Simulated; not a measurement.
**C12H8CrO5 (charge −1, quartet): density, localisation and related maps**

The calculation's input:

```
crystal:
  periodic: [false, false, false]
  atoms:
    - {symbol: Cr, position_ang: [0.006419, -0.002637, 0.991496]}
    - {symbol: O, position_ang: [0.017084, -0.002375, 2.604000]}
    - {symbol: O, position_ang: [1.762725, 0.061993, 0.247763]}
    - {symbol: C, position_ang: [2.213145, 1.284579, 0.033311]}
    - {symbol: C, position_ang: [3.506890, 1.586937, -0.445130]}
    - {symbol: C, position_ang: [3.872582, 2.925776, -0.651144]}
    - {symbol: C, position_ang: [2.959765, 3.974845, -0.381744]}
    - {symbol: C, position_ang: [1.672047, 3.703376, 0.094348]}
    - {symbol: C, position_ang: [1.269028, 2.357602, 0.314070]}
    - {symbol: O, position_ang: [0.100965, 1.987547, 0.754064]}
    - {symbol: H, position_ang: [4.201978, 0.757088, -0.647751]}
    - {symbol: H, position_ang: [4.882267, 3.164955, -1.022131]}
    - {symbol: H, position_ang: [3.269156, 5.019496, -0.550735]}
    - {symbol: H, position_ang: [0.949816, 4.506689, 0.309598]}
    - {symbol: O, position_ang: [-1.759283, -0.063077, 0.271295]}
    - {symbol: C, position_ang: [-2.212817, -1.284985, 0.058270]}
    - {symbol: C, position_ang: [-3.513088, -1.585842, -0.402778]}
    - {symbol: C, position_ang: [-3.881111, -2.923918, -0.609618]}
    - {symbol: C, position_ang: [-2.964300, -3.973648, -0.357312]}
    - {symbol: C, position_ang: [-1.670227, -3.703659, 0.102560]}
    - {symbol: C, position_ang: [-1.264936, -2.358699, 0.321999]}
    - {symbol: O, position_ang: [-0.090920, -1.989597, 0.747937]}
    - {symbol: H, position_ang: [-4.211050, -0.755350, -0.592758]}
    - {symbol: H, position_ang: [-4.895744, -3.161914, -0.967640]}
    - {symbol: H, position_ang: [-3.275627, -5.017732, -0.526149]}
    - {symbol: H, position_ang: [-0.944753, -4.507468, 0.304187]}
basis:
  gaussian: {orbitals: def2-TZVP, fitting: {mean_field: def2-universal-jkfit}, initial_orbitals: start.molden}
total_charge: -1
magnetization: {spin_polarized: true, initial_magnetization: 3}
hamiltonian: {xc: pbe0, dispersion: d4}
scf: {omitted_lower_state_checks: [starts]}
output: {orbitals: {seedname: orbitals}}
```

Run with:

```sh
dft run in.yaml --threads 2 --pin off --events-out ev --progress --plain --max-ram 32768MiB --backend cuda --devices 0, --max-vram 18GiB
```

Geometry: PBE-D4/def2-SVP.

Theory: UKS PBE0-D4/def2-TZVP.

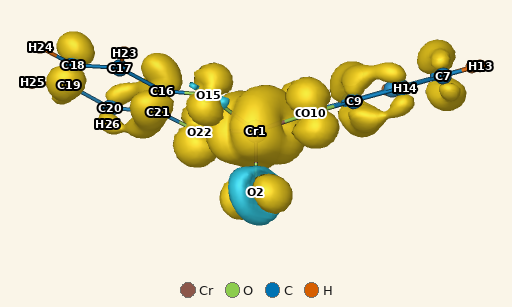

Figure 1. Isosurfaces of the spin density (α minus β) at +0.02 (yellow) and −0.02 e/Å³ (cyan), seen from one side.

Where is the unpaired spin?

The unpaired spin (3 electrons) lies mostly on Cr1 (about 1.9), O10 (about 0.2), O22 (about 0.2), O15 (about 0.1), O3 (about 0.1), O2 (about 0.1) and C4 (about 0.1), in electrons by Hirshfeld's partition.

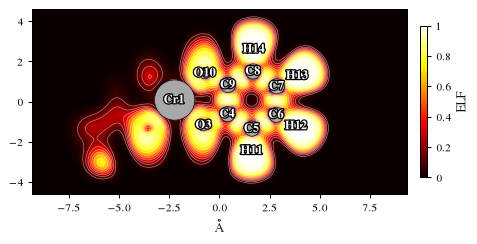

Figure 2. Electron localisation function on the plane of atoms C8, C9 and O10. Grey discs cover the atomic cores.

Describe what can be read from this map.

The plane passes through Cr, O, C and H nuclei. C–O (1.30 Å): the ELF peaks at about 0.90 between the atoms, as expected for a polar covalent bond. C–C (1.40 Å): the ELF peaks at about 0.95 between the atoms: a covalent bond. C–H (1.10 Å): the ELF climbs to about 1 towards the hydrogen, as it does in any bond to H (an ordinary covalent bond to hydrogen). C–C (1.46 Å): the ELF peaks at about 0.95 between the atoms: localised, covalent bonding.

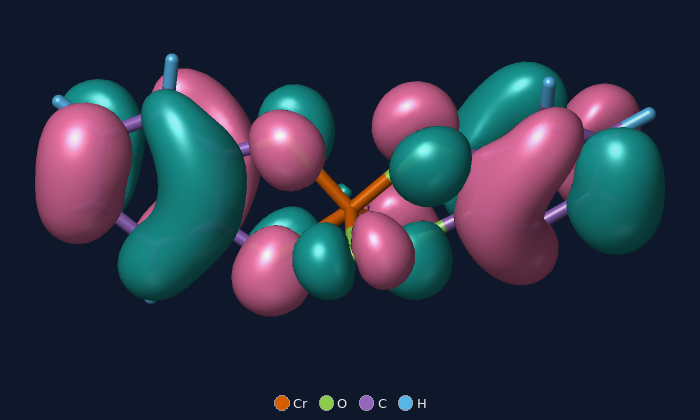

Figure 3. One frontier orbital at ±0.05 Å⁻³ᐟ² (teal and pink are the two phases), seen at a tilt.

Which orbital is it: HOMO (β) or LUMO (β)?

The LUMO (β), at −0.83 eV. No atom holds more than about 10 % of it (Hirshfeld); by element the shares are C 60 % and O 35 %.

Run time: the PBE0-D4/def2-TZVP single point behind this (26 atoms in its input) needed 19 s of wall time on one NVIDIA H100 GPU, with 2 threads of AMD EPYC 7R13. The host and GPU were shared with other jobs. The program was a development build.
